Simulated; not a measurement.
CH₅FNNbO

The calculation's input:

```
crystal:
  periodic: [false, false, false]
  atoms:
    - {symbol: C, position_ang: [-1.543955, 0.011920, 0.237213]}
    - {symbol: Nb, position_ang: [0.421232, 0.554399, -0.461319]}
    - {symbol: N, position_ang: [1.654286, -0.772344, 0.280785]}
    - {symbol: O, position_ang: [0.384351, 0.294965, -2.132032]}
    - {symbol: F, position_ang: [0.757305, 2.340036, 0.033498]}
    - {symbol: H, position_ang: [-2.267729, 0.728683, -0.168096]}
    - {symbol: H, position_ang: [-1.599867, 0.040953, 1.330083]}
    - {symbol: H, position_ang: [-1.831397, -0.985534, -0.103561]}
    - {symbol: H, position_ang: [1.976935, -0.780039, 1.239362]}
    - {symbol: H, position_ang: [2.132039, -1.484138, -0.252933]}
basis:
  gaussian: {orbitals: def2-TZVPP}
hamiltonian: {xc: pbe0, dispersion: d4}
output: {orbitals: {seedname: orbitals}}
```

Run with:

```sh
dft run in.yaml --threads 4 --pin off --events-out ev --progress --plain --max-ram 10444MiB
```

Geometry: PBE0-D4/def2-TZVP; core potentials replace the inner electrons of Nb.

All numbers below come from an electronic-structure code, RKS PBE0-D4/def2-TZVPP.

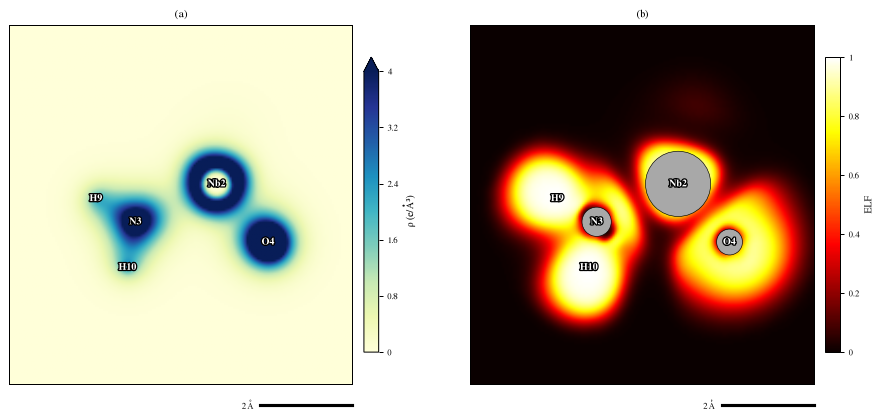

Figure 1. (a) electron density; (b) ELF on the plane of atoms N3, Nb2 and O4. Grey discs cover the atomic cores in the ELF map.

Question: Interpret the plot.

Answer: The section cuts through Nb, N, O and H sites. Nb–O (1.69 Å): ρ is about 1.9 e/Å³ halfway; the ELF peaks at about 0.80 in the valence shell of O, 0.5 Å from its nucleus, and drops to about 0.45 between the two atoms. Nb–N (1.96 Å): the density is about 1 e/Å³ at the midpoint; the ELF peaks at about 0.85 in the valence shell of N, 0.6 Å from its nucleus, and is about 0.30 at the midpoint. N–H (1.01 Å): ρ is about 2.9 e/Å³ halfway; the ELF climbs to about 1 towards the hydrogen, as it does in any bond to H (an ordinary covalent bond to hydrogen).

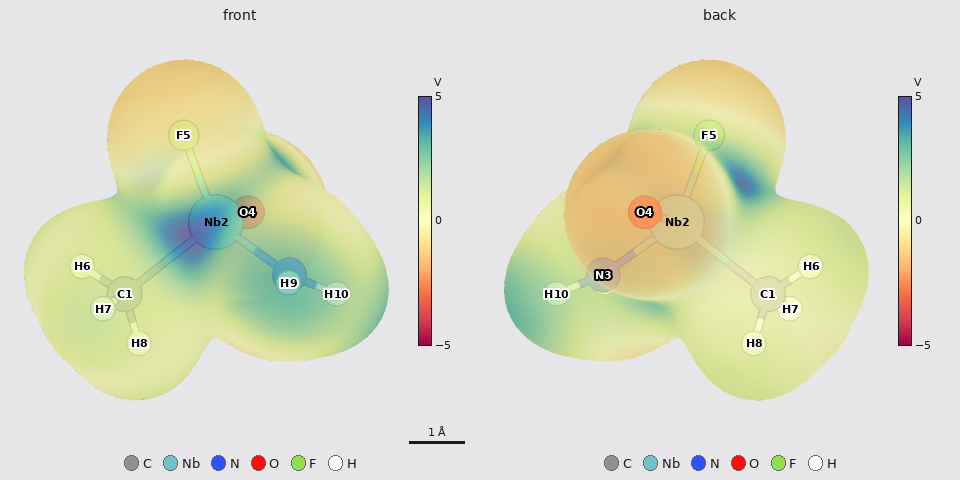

Figure 2. The electrostatic potential painted on the density surface at 0.004 e/bohr³, seen from the front and from behind; red is negative and blue positive.

Question: Where is the surface potential most negative and most positive?

Answer: The most negative region (about −1.7 V) lies over O4, the most positive (about +4.5 V) over Nb2. O4 is a likely acceptor of a hydrogen bond.

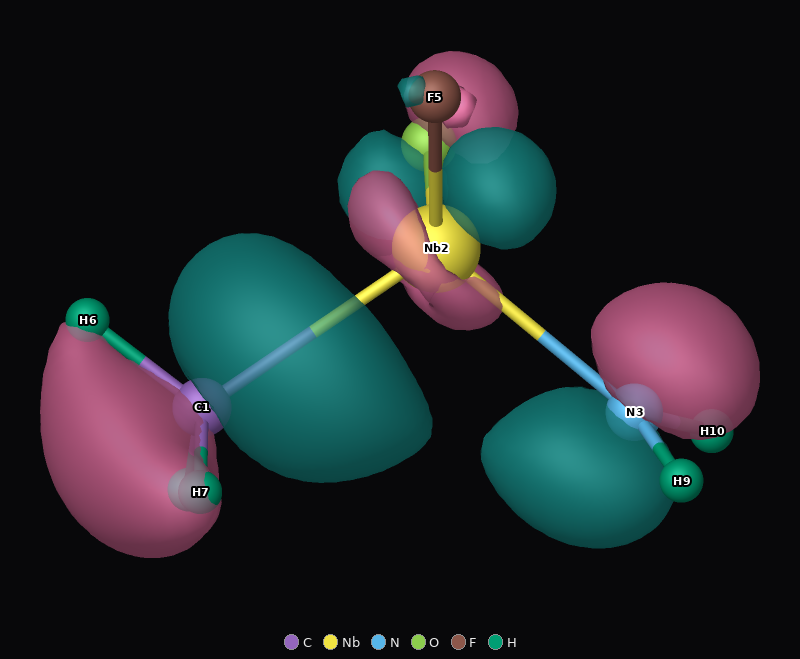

Figure 3. One frontier orbital at ±0.15 Å⁻³ᐟ² (teal and pink are the two phases), seen across its widest extent.

Question: Which orbital is it: HOMO or LUMO?

Answer: The HOMO, at −8.17 eV. It lies mainly on C1 (about 35 %), Nb2 (about 25 %), N3 (about 20 %) and O4 (about 5 %).

Timing: the PBE0-D4/def2-TZVPP single point behind this (10 atoms in its input) needed 4.6 s of wall time on 4 threads of Arm Neoverse V1. The host was shared with other jobs. The program was a development build.
